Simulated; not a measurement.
## SnSe2 (model cell, started as fluorite): following an unstable mode

Wanted: the energy along a soft mode of SnSe2 (model cell, started as fluorite) and the structure at the end.

Main program and level: unnamed code; DFT PBEsol, scalar-relativistic, plane waves, PAW.

The structure was built from a prototype and need not be the compound's stable phase.

## Step 1: The starting structure

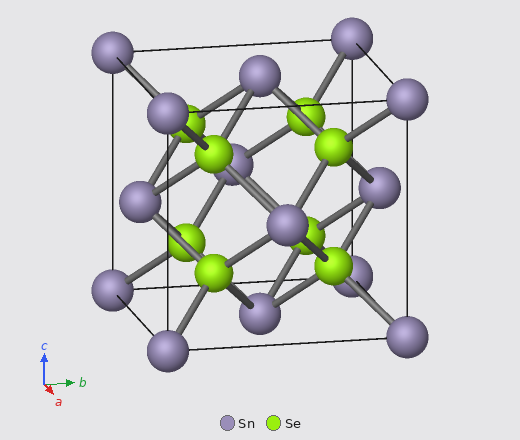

The cell as given, slightly off an axis (tin purple, selenium green). This picture shows the conventional cell, with its axes. Some periodic images of atoms are drawn too.

## Step 2: Phonons on a q mesh

The cell comes from relaxations at this level that are not shown. Stability and thermal properties need the whole zone. Linear response on a 4×4×4 q mesh gives force constants as far as a supercell of that size would.

input.yaml reads:

```yaml
crystal:
  lattice:
    - [0.0, 3.377823094, 3.377823094]
    - [3.377823094, 0.0, 3.377823094]
    - [3.377823094, 3.377823094, 0.0]
  atoms:
    - { symbol: Sn, position: [0.0, 0.0, 0.0] }
    - { symbol: Se, position: [0.25, 0.25, 0.25] }
    - { symbol: Se, position: [0.75, 0.75, 0.75] }
kpoints:
  mp_grid: { grid: [12, 12, 12] }
hamiltonian:
  xc: pbesol
scf:
  occupations: { method: methfessel_paxton, width: 0.2 }
output:
  eigenvalues: true
phonons:
  method: dfpt
  qmesh: [4, 4, 4]
  temperatures: { t_max: 1000, t_step: 50 }
  qpath:
    path:
      - [[0.0, 0.0, 0.0], [0.5, 0.0, 0.5], [0.625, 0.25, 0.625]]
      - [[0.375, 0.375, 0.75], [0.0, 0.0, 0.0], [0.5, 0.5, 0.5], [0.5, 0.25, 0.75], [0.5, 0.0, 0.5]]
    npoints: 10
```

Run with:

```
dft run input.yaml --threads 4 --pin off --max-ram 7168MiB --backend cpu --events-out ev --progress --plain --runs-dir out
```

Numbers of over 12 decimals in the logs are rounded to 6 here.

Log:

```text
Warning: phonons: the dynamical matrix that this run interpolates holds no multipole term above the dipole-dipole one, and a site of this crystal is no centre of inversion, so its interpolated transverse optical and acoustic branches and sound speeds can stay off near Gamma, and the density of states and the thermodynamics with them. What a run solves at a wave vector of phonons.qpoints, Gamma apart, where the deck admits one, is free of this, and under fd what a larger phonons.supercell samples
Engine: dft, aarch64-unknown-linux-gnu
Pseudopotentials: kind: paw
Pseudopotential: Sn, paw, valence charge 14, recommended cutoff 420 eV (normal), Sn.paw
Pseudopotential: Se, paw, valence charge 16, recommended cutoff 420 eV (normal), Se.paw
Functional definition: PBEsol
  exchange = pbesol_x
  correlation = pbesol_c
Crystal: 3 atoms, lattice volume = 77.080 Å³
Basis set: ecut = 420 eV, 1459 PW (Γ), exchange–correlation on 64×64×64 points (8 copies of the dense FFT grid, shifted against one another)
Bands: 28, of which v1, the nominal top of the filled ones, is band 23 counted from 1 (22 counted from 0)
Symmetry: 48 space group operations
k-points: 72 of 1728
Non-local potential: Sn, projectors of the file, l = 0: 2, l = 1: 2, l = 2: 2, l = 3: 2
Non-local potential: Se, projectors of the file, l = 0: 2, l = 1: 2, l = 2: 3, l = 3: 1
PAW form: soft (Blöchl's): semilocal exchange-correlation on the pseudo side does not see the compensation charge
PAW frozen core: Sn, regenerated for the run's functional, and the local potential with it (the file was generated under x = pbe(κ = 0.804, μ = 0.219515), c = pbe(β = 0.066725))
PAW frozen core: Se, regenerated for the run's functional, and the local potential with it (the file was generated under x = pbe(κ = 0.804, μ = 0.219515), c = pbe(β = 0.066725))
PAW one-centre angular grid: Sn, 590 points (default); XC on 64 Gauss nodes
PAW one-centre angular grid: Se, 590 points (default); XC on 64 Gauss nodes
Initial density: superposition of atomic densities (neutral atoms: chi_scale 0, normalization atom), corrected by the library's trained network
Initial wavefunctions: pseudopotential atomic-orbital guess
Functional: x = pbesol(κ = 0.804, μ = 0.123457), c = pbesol(β = 0.046)
SCF iter   1: F=—  HF=-16797.963572 eV  |F-HF|=—  |Δ(HF+E_count)|=         —  Δρ=2.97e-3  dr2=7.02e-3  ethr=1.77e-3  ⟨swp⟩=5.6  Hψ=8161  notcnv=0
preconditioner: auto → LDOS  [metal: Δε(μ)=0.013 eV  Ē_g=15.341 eV  σ=0.200 eV  W_gap=0.06  n_scr=14 (ndim 8)  ℏωp=21.6 eV  f_vac=0.084  D(μ)=3.34/eV (n_scr^D=26)  β→1.0]
SCF iter   2: F=—  HF=-16797.961197 eV  |F-HF|=—  |Δ(HF+E_count)|=   2.37e-3  S|Δr|=    0.00e0  Δρ=1.01e-3  dr2=1.05e-3  ethr=1.53e-5  ⟨swp⟩=2.0  Hψ=4500  notcnv=0  defer=2
SCF iter   3: F=—  HF=-16797.960753 eV  |F-HF|=—  |Δ(HF+E_count)|=   4.44e-4  S|Δr|=    0.00e0  Δρ=5.65e-4  dr2=2.51e-4  ethr=2.29e-6  ⟨swp⟩=2.0  Hψ=3678  notcnv=0  defer=2
SCF iter   4: F=—  HF=-16797.960656 eV  |F-HF|=—  |Δ(HF+E_count)|=   9.73e-5  S|Δr|=    0.00e0  Δρ=2.43e-4  dr2=3.66e-5  ethr=5.46e-7  ⟨swp⟩=2.0  Hψ=3677  notcnv=0  defer=2
SCF iter   5: F=—  HF=-16797.960650 eV  |F-HF|=—  |Δ(HF+E_count)|=   6.08e-6  S|Δr|=    0.00e0  Δρ=5.46e-5  dr2=3.68e-6  ethr=7.96e-8  ⟨swp⟩=2.0  Hψ=2791  notcnv=0  defer=2
SCF iter   6: F=—  HF=-16797.960648 eV  |F-HF|=—  |Δ(HF+E_count)|=   1.63e-6  S|Δr|=    0.00e0  Δρ=9.34e-6  dr2=6.55e-8  ethr=7.99e-9  ⟨swp⟩=3.0  Hψ=3820  notcnv=0  defer=2
SCF iter   7: F=—  HF=-16797.960648 eV  |F-HF|=—  |Δ(HF+E_count)|=   1.02e-8  S|Δr|=    0.00e0  Δρ=2.23e-6  dr2=3.25e-9  ethr=1.42e-10  ⟨swp⟩=2.0  Hψ=2958  notcnv=0  defer=2
SCF iter   8: F=—  HF=-16797.960648 eV  |F-HF|=—  |Δ(HF+E_count)|=   2.22e-9  S|Δr|=    0.00e0  Δρ=3.10e-7  dr2=6.15e-11  ethr=7.07e-12  ⟨swp⟩=2.0  Hψ=3686  notcnv=0  defer=2
SCF iter   9: F=-16797.960648 eV  HF=-16797.960648 eV  |F-HF|=0.00e0  |Δ(HF+E_count)|=  7.28e-12  S|Δr|=    0.00e0  Δρ=3.65e-8  dr2=9.25e-13  ethr=1.00e-12  ⟨swp⟩=6.1  Hψ=8905  notcnv=0
SCF 1 converged in 9 iterations: F = -16797.960648 eV  dr2 = 9.25e-13
  greatest PAW one-centre occupation: 1.000 electrons in one spin orbital (limit 2), on the Se atom at site 2 (counted from 0), in its partial waves of l = 2
Initial density: read from a saved state, or passed on in memory by an earlier SCF of this step, an earlier step, the calling program or the single point that the run made first
iter 1 solved again at ethr=4.34e-8 eV; its pass at ethr=3.10e-3 eV (dr2=2.00e-5 eV) is discarded
SCF iter   1: F=—  HF=-16797.960647 eV  |F-HF|=—  |Δ(HF+E_count)|=         —  Δρ=2.58e-7  dr2=2.42e-11  ethr=4.34e-8  ⟨swp⟩=3.0  Hψ=13740  notcnv=0
eigensolver tolerance schedule: the retry pair's looser diagonalisation over-reported the residual by 823564.36 of it (diagonalisation noise at an unbounded share of the residual, at the tolerance the schedule requests for it); recorded, not acted on — ethr = c·dr2/N_el stays at c = 1.0e-1
preconditioner: auto → LDOS  [metal: Δε(μ)=0.019 eV  Ē_g=15.359 eV  σ=0.200 eV  W_gap=0.08  n_scr=14 (ndim 8)  ℏωp=21.6 eV  f_vac=0.084  D(μ)=3.36/eV (n_scr^D=26)  β→1.0]
SCF iter   2: F=—  HF=-16797.960648 eV  |F-HF|=—  |Δ(HF+E_count)|=   1.05e-6  S|Δr|=    0.00e0  Δρ=2.52e-7  dr2=1.85e-11  ethr=1.00e-12  ⟨swp⟩=3.0  Hψ=4415  notcnv=0
SCF iter   3: F=-16797.960648 eV  HF=-16797.960648 eV  |F-HF|=1.09e-11  |Δ(HF+E_count)|=  4.37e-11  S|Δr|=    0.00e0  Δρ=1.50e-7  dr2=6.02e-12  ethr=1.00e-12  ⟨swp⟩=2.3  Hψ=5859  notcnv=0
SCF 2 converged in 3 iterations: F = -16797.960648 eV  dr2 = 6.02e-12
phonons: the bands overlap, so this run is a metal and interpolates without the dipole-dipole term. If the crystal is really an insulator or semiconductor, its LO-TO splitting is missing
NSCF: frozen V_eff on 72 k-points
NSCF: frozen V_eff on 163 k-points
DFPT response loops at q = (0, 0, 0) (fractional): preconditioner auto → Kerker (q_TF=auto, 2.503 Å⁻¹) (partly filled bands, converged f_vac=0.084); β = 1.00, the filter's whole step (`scf.mixing.beta` (0.50) is not read by the response loops under this deck's `scf.mixing.preconditioner`; to damp them name `kerker` or `kerker_dos`, under which they read `scf.mixing.beta`, and type it under 1.00, their step now; both keys bind the ground state too); Broyden in place of MSR1
NSCF: frozen V_eff on 1872 k-points
DFPT response loops at q = (0, 0, 0.25) (fractional): mixed as the last ones told, above
NSCF: frozen V_eff on 952 k-points
DFPT response loops at q = (0, 0, -0.5) (fractional): mixed as the last ones told, above
NSCF: frozen V_eff on 1020 k-points
DFPT response loops at q = (0, 0.25, 0.25) (fractional): mixed as the last ones told, above
NSCF: frozen V_eff on 3456 k-points
DFPT response loops at q = (0, 0.25, -0.5) (fractional): mixed as the last ones told, above
phonons.qmesh, q = [0.0000, 0.2500, -0.5000]: its response loops start from zero, take more passes and end by a threshold: the memory limit or budget leaves too little room for the subspace of the ground state's own states beside the solves, or none could be made (phonons.method)
NSCF: frozen V_eff on 1872 k-points
DFPT response loops at q = (0, 0.25, -0.25) (fractional): mixed as the last ones told, above
NSCF: frozen V_eff on 560 k-points
DFPT response loops at q = (0, -0.5, -0.5) (fractional): mixed as the last ones told, above
NSCF: frozen V_eff on 1020 k-points
DFPT response loops at q = (0.25, -0.5, -0.25) (fractional): mixed as the last ones told, above
SCF converged after 9 iterations
Stability not checked: this state was not tested for a lower state beside it, because cold or Methfessel-Paxton smearing, or corrected tetrahedra, fill the levels in a way that the test cannot read (fill_not_monotonic; see scf.lower_state_search)
Free energy (F): -16797.960648 eV
Harris-Foulkes:  -16797.960648 eV  (|F-HF|=0.00e0)
Internal energy: -16797.958798 eV  (E = F + TS)
E sigma→0 (E₀):  -16797.960186 eV
Entropy (-TS):   -0.001850 eV (-0.617 meV/atom)
Fermi energy:    8.633486 eV
--- Per-component energies (eV) ---
  E_band       = -856.320274
  E_kinetic    = 422.398285
  E_local      = -5751.356537  (includes V_loc(G=0)·N_el)
  E_nonlocal   = -1214.778303
  E_hartree    = 2949.449500
  E_xc         = -585.154642
  E_vxc        = -291.991822  (∫ρ·V_xc dr)
  E_paw        = -7800.903962  (= ΣΔE_a)
  E_vpaw       = 80.510261  (= ΣTr[D̂ρ^β])
  E_aug_tail   = -0.001141  (compensation charges beyond the density's cutoff)
  E_ewald      = -4819.913738
  E_core_change = 2.301741  (= ΣΔE_core)
  E_smearing   = -0.001850  (= −TS)
  E_closure    = 0.000000  (closes the sum)
  Σ components = -16797.960648   (vs F -16797.960648, Δ=0.00e0)
--- Band table (eV; the first three rows and the last of 72) ---
  k-point 0: bands = [... 19 lower, 5.6823, 5.6823, 7.1161, 7.1161, 7.1161, 10.5741, 10.5741, 10.5741, ... 1 higher]
  k-point 1: bands = [... 19 lower, 5.6465, 5.6465, 7.0875, 7.0875, 7.6355, 10.6060, 10.6529, 10.6529, ... 1 higher]
  k-point 2: bands = [... 19 lower, 5.5602, 5.5602, 6.9930, 6.9930, 8.4868, 10.8589, 10.9082, 10.9082, ... 1 higher]
  k-point 71: bands = [... 19 lower, 5.7244, 5.7244, 8.3946, 9.0710, 9.1186, 11.9467, 13.2431, 13.2431, ... 1 higher]
--- Phonons (Γ-DFPT): 2 representative perturbations + reference (Σ response iterations 6) ---
  ASR residual: 1.047e-4 → 0.000e0 eV/Å²; symmetrization residual: 1.450e-5 eV/Å²
  ASR residual per site (eV/Å²): 1.05e-4 1.23e-5 1.23e-5
  Γ frequencies (cm⁻¹): 0.00 0.00 0.00 90.41 90.41 90.41 91.04 91.04 91.04
--- Phonons (arbitrary-q DFPT): 8 irreducible q on the 4×4×4 mesh ---
  q = [0.0000, 0.0000, 0.0000] (star 1, of the zone-centre solve; hermiticity 1.42e-5, symmetrization 9.85e-12): -0.00 0.00 0.00 90.41 90.41 90.41 91.04 91.04 91.04
  q = [0.0000, 0.0000, 0.2500] (star 8, 2 solved perturbations on 936 of 1728 k-point pairs; hermiticity 4.90e-6, symmetrization 1.32e-8): -45.25 -45.25 -19.88 43.12 77.93 77.93 81.15 88.69 88.69
  q = [0.0000, 0.0000, -0.5000] (star 4, 2 solved perturbations on 476 of 1728 k-point pairs; hermiticity 3.46e-5, symmetrization 2.30e-5): -84.42 -56.48 -56.48 -42.77 62.02 62.02 87.55 87.55 89.00
  q = [0.0000, 0.2500, 0.2500] (star 6, 4 solved perturbations in 1608 linear systems a pass and spin channel, the states on 510 of 1728 k-point pairs; hermiticity 6.13e-6, symmetrization 2.83e-8): -47.09 -31.93 -31.93 44.23 58.62 58.62 82.10 104.03 104.03
  q = [0.0000, 0.2500, -0.5000] (star 24, 4 solved perturbations in 5328 linear systems a pass and spin channel, the states on 1728 of 1728 k-point pairs; hermiticity 1.70e-5, symmetrization 3.65e-12): -107.13 -70.17 -55.10 19.58 34.39 51.35 87.46 99.34 103.84
  q = [0.0000, 0.2500, -0.2500] (star 12, 4 solved perturbations in 2892 linear systems a pass and spin channel, the states on 936 of 1728 k-point pairs; hermiticity 1.06e-5, symmetrization 7.24e-7): -61.14 -39.56 -29.98 17.62 50.63 55.85 85.66 95.58 103.27
  q = [0.0000, -0.5000, -0.5000] (star 3, 4 solved perturbations in 886 linear systems a pass and spin channel, the states on 280 of 1728 k-point pairs; hermiticity 1.85e-6, symmetrization 6.55e-8): -160.28 -44.72 -44.72 -37.39 -37.39 74.19 79.20 96.78 96.78
  q = [0.2500, -0.5000, -0.2500] (star 6, 4 solved perturbations in 1544 linear systems a pass and spin channel, the states on 510 of 1728 k-point pairs; hermiticity 1.03e-5, symmetrization 1.27e-6): -114.47 -68.37 -40.21 -20.43 -20.43 58.21 88.31 88.31 98.14
  sum rule: each row above includes the acoustic sum rule's correction from the zone centre's row sums; it moved no ω² by more than (0.49 cm⁻¹)²
  mesh force constants: q→R imaginary residual 1.04e-17; ASR residual 1.047e-4 → 0.000e0 eV/Å²; symmetrization residual 8.882e-16 eV/Å²
  interpolated dispersion: 62 rows × 9 modes
  density of states and harmonic sums: on the 16×16×16 q-mesh, interpolated from the force constants of a 4×4×4 supercell (no non-analytic term)
  largest difference from the sums on the solved wave vectors: F 3.88e-3 eV, S 5.97e-6 and C_V 1.24e-6 eV/K
  zero-point energy: 0.025075 eV/cell   skipped modes (ω ≤ 0): 483, of them read as no rigid motion or as one in doubt: 480 (3.354e0 modes/cell left out, lowest -160.28 cm⁻¹)   left out of the sums: 3.73e-1 of the cell's modes: C_V's classical limit lies that fraction below 3 k_B per atom; for a crystal, a wire or a layer, F and S can be off by more, and a phonons.interpolated_qmesh denser along its periods is the remedy for the sampling
```

Run time: 27 min. Hardware: 4 threads of Arm Neoverse V1, shared host; peak memory 5.5 GiB.

The column dr2 measures how far the density is from self-consistency, as an energy; F and HF (Harris–Foulkes) agree once it is small.

This step gave:

| Property | Result |
| --- | --- |
| volume per atom | 25.69 Å³ |
| gap on the k-mesh | 0 eV |
| sum-rule residual before enforcement | 1.05e-4 eV/Å² |
| lowest frequency on the path | -160.3 cm⁻¹ |
| point group | m-3m |
| highest frequency on the path or at a solved wavevector | 105.4 cm⁻¹ |
| highest optical mode at the zone centre (no LO-TO term) | 91.04 cm⁻¹ |
| lowest optical zone-centre mode | 90.41 cm⁻¹ |
| lowest mode on the q mesh (acoustic modes at Γ apart) | -160.3 cm⁻¹ |

Frequencies (cm⁻¹) solved at each irreducible wavevector; negative means imaginary. Frequencies by wavevector, by row:

```
q in reciprocal lattice units  star  mode 1  mode 2  mode 3  mode 4  mode 5  mode 6  mode 7  mode 8  mode 9
                        0 0 0     1       0       0       0    90.4    90.4    90.4      91      91      91
                     0 0 0.25     8   -45.2   -45.2   -19.9    43.1    77.9    77.9    81.2    88.7    88.7
                     0 0 -0.5     4   -84.4   -56.5   -56.5   -42.8      62      62    87.5    87.5      89
                  0 0.25 0.25     6   -47.1   -31.9   -31.9    44.2    58.6    58.6    82.1     104     104
                  0 0.25 -0.5    24  -107.1   -70.2   -55.1    19.6    34.4    51.4    87.5    99.3   103.8
                 0 0.25 -0.25    12   -61.1   -39.6     -30    17.6    50.6    55.9    85.7    95.6   103.3
                  0 -0.5 -0.5     3  -160.3   -44.7   -44.7   -37.4   -37.4    74.2    79.2    96.8    96.8
              0.25 -0.5 -0.25     6  -114.5   -68.4   -40.2   -20.4   -20.4    58.2    88.3    88.3    98.1
```

Interpolated from a 4×4×4 q mesh. The phonon branches at the labelled points (cm⁻¹):

```
    point  branch 1  branch 2  branch 3  branch 4  branch 5  branch 6  branch 7  branch 8  branch 9
        Γ         0         0         0        90        90        90        91        91        91
        X      -160       -45       -45       -37       -37        74        79        97        97
        U      -124       -66       -49       -35       -11        59        85        97       101
jump to K      -124       -66       -49       -35       -11        59        85        97       101
        Γ         0         0         0        90        90        90        91        91        91
        L       -84       -56       -56       -43        62        62        88        88        89
        W      -114       -68       -40       -20       -20        58        88        88        98
        X      -160       -45       -45       -37       -37        74        79        97        97
```

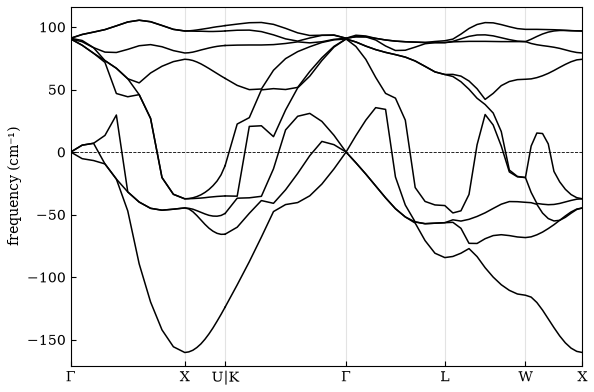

Phonon branches along the path.

Symmetry leaves 8 wavevectors to solve. The lowest mode among them, the acoustic zeros apart, lies at q = (0, -0.5, -0.5) and is imaginary, 160.3i cm⁻¹, so the energy falls along it.

## Step 3: The mode frozen in, largest atomic shift 0 Å

The mode followed lies at q = (0, -0.5, -0.5) with frequency 160.3i cm⁻¹, the softest among the wavevectors solved. At small amplitude the distorted cell has space group no. 137 by a symmetry search on the positions. The undistorted cell that holds it gives the zero of energy on the same k mesh.

System of this step: SnSe2 (model cell, started as fluorite). The structure is cubic, space group Fm-3m (No. 225). The conventional cell has a = 6.756 Å, b = 6.756 Å, c = 6.756 Å, α = 90.00°, β = 90.00°, γ = 90.00°. Sn has 8 Se at 2.93 Å nearest. Nearest to Se lie 4 Sn at 2.93 Å. Farther neighbours and most contacts between anions are not listed.

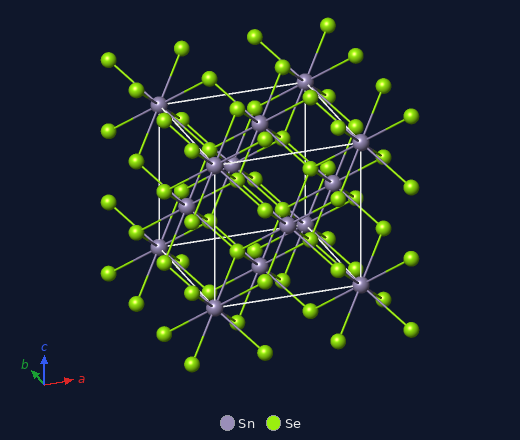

The cell of this step (tin purple, selenium green). Some periodic images of atoms are drawn too.

input.yaml reads:

```yaml
crystal:
  lattice:
    - [0.0, -3.377823094, -3.377823094]
    - [0.0, 3.377823094, -3.377823094]
    - [6.755646188, 0.0, 0.0]
  atoms:
    - { symbol: Sn, position: [0.0, 0.0, 0.0] }
    - { symbol: Sn, position: [0.5, 0.5, 0.5] }
    - { symbol: Se, position: [0.0, 0.5, 0.75] }
    - { symbol: Se, position: [0.5, 0.0, 0.25] }
    - { symbol: Se, position: [1.0, 0.5, 0.25] }
    - { symbol: Se, position: [0.5, 0.0, 0.75] }
kpoints:
  mp_grid: { grid: [8, 8, 6] }
hamiltonian:
  xc: pbesol
scf:
  occupations: { method: methfessel_paxton, width: 0.2 }
output:
  forces: true
  stress: true
  eigenvalues: true
```

Log:

```text
[...]
Crystal: 6 atoms, lattice volume = 154.160 Å³
Basis set: ecut = 420 eV, 2983 PW (Γ), exchange–correlation on 64×64×96 points (8 copies of the dense FFT grid, shifted against one another)
Bands: 56, of which v1, the nominal top of the filled ones, is band 46 counted from 1 (45 counted from 0)
Symmetry: 32 space group operations
[...]
k-points: 60 of 384
[...]
k-point 0: bands = [... 42 lower, 7.1161, 7.1161, 7.3433, 8.8479, 8.8479, 9.3722, 10.5737, 10.5737, ... 6 higher]
  k-point 1: bands = [... 42 lower, 7.3249, 7.3652, 7.4055, 8.7456, 8.7456, 9.0094, 10.3729, 10.8066, ... 6 higher]
  k-point 2: bands = [... 42 lower, 7.7013, 7.7169, 7.7169, 8.1688, 8.4770, 8.4770, 10.1178, 10.6313, ... 6 higher]
  k-point 59: bands = [... 42 lower, 8.3948, 8.3948, 9.0713, 9.0713, 9.1190, 9.1190, 11.9465, 11.9465, ... 6 higher]
[key lines of the parts left out:]
SCF converged after 7 iterations
Free energy (F): -33595.925927 eV
Fermi energy:    8.623334 eV
P = ⅓ Tr σ = -0.0161 GPa (-0.161 kbar)
```

It took 6.9 s on 4 threads; peak memory 0.72 GiB; 27 s of CPU time.

This step gave:

| Item | Value |
| --- | --- |
| pressure | -0.01614 GPa |
| energy from the undistorted cell | 0 meV/atom |

The run ends at a pressure of -0.02 GPa.

## Step 4: The mode frozen in, largest atomic shift 0.45 Å

The atoms are moved along the unstable eigenvector, the largest shift by 0.45 Å, with the cell fixed.

input.yaml, the sections that differ from step 3:

```yaml
crystal:
  lattice:
    - [0.0, -3.377823094, -3.377823094]
    - [0.0, 3.377823094, -3.377823094]
    - [6.755646188, 0.0, 0.0]
  atoms:
    - { symbol: Sn, position: [0.0, 0.0, 0.0] }
    - { symbol: Sn, position: [0.5, 0.5, 0.5] }
    - { symbol: Se, position: [0.0, 0.5, 0.8166109485] }
    - { symbol: Se, position: [0.5, 0.0, 0.1833890515] }
    - { symbol: Se, position: [1.0, 0.5, 0.3166109485] }
    - { symbol: Se, position: [0.5, 0.0, 0.6833890515] }
# kpoints, hamiltonian, scf, output: as in step 3
```

Log:

```text
[...]
Crystal: 6 atoms, lattice volume = 154.160 Å³
Basis set: ecut = 420 eV, 2983 PW (Γ), exchange–correlation on 64×64×96 points (8 copies of the dense FFT grid, shifted against one another)
Bands: 56, of which v1, the nominal top of the filled ones, is band 46 counted from 1 (45 counted from 0)
Symmetry: 16 space group operations
[...]
k-points: 60 of 384
[...]
k-point 0: bands = [... 42 lower, 6.0986, 7.2131, 7.8603, 8.4211, 8.4211, 8.8234, 10.3500, 11.3792, ... 6 higher]
  k-point 1: bands = [... 42 lower, 6.5406, 7.2905, 7.8888, 8.4405, 8.4405, 8.5936, 10.1493, 11.1696, ... 6 higher]
  k-point 2: bands = [... 42 lower, 6.8878, 7.5145, 7.5555, 8.2031, 8.4691, 8.4691, 9.9892, 10.7076, ... 6 higher]
  k-point 59: bands = [... 42 lower, 7.8791, 7.8791, 7.9628, 7.9628, 10.4211, 10.4211, 12.8179, 12.8179, ... 6 higher]
[key lines of the parts left out:]
SCF converged after 6 iterations
Free energy (F): -33596.794648 eV
Fermi energy:    8.409275 eV
P = ⅓ Tr σ = 0.0599 GPa (0.599 kbar)
```

Elapsed: 6.7 s, on 4 threads; peak memory 0.72 GiB; 26 s of CPU time.

This step gave:

```yaml
pressure: 0.05986 GPa
energy_from_the_undistorted_cell: -144.8 meV/atom
```

The energy, extrapolated to zero smearing, is -144.78 meV/atom against the undistorted cell.

The run ends at a pressure of 0.06 GPa, with forces up to 0.0064 eV/Å.

(Part 1 of 3 ends here.)

[Logs are printed without paths, hosts, clocks, repeated set-up lines and the standing remarks that a program may print on its own settings, such as how far it seeks lower states.]

[Hosts, paths, dates, database ids (printed as entryN), source tags and the programs' standing remarks are cut or masked in the printed files.]
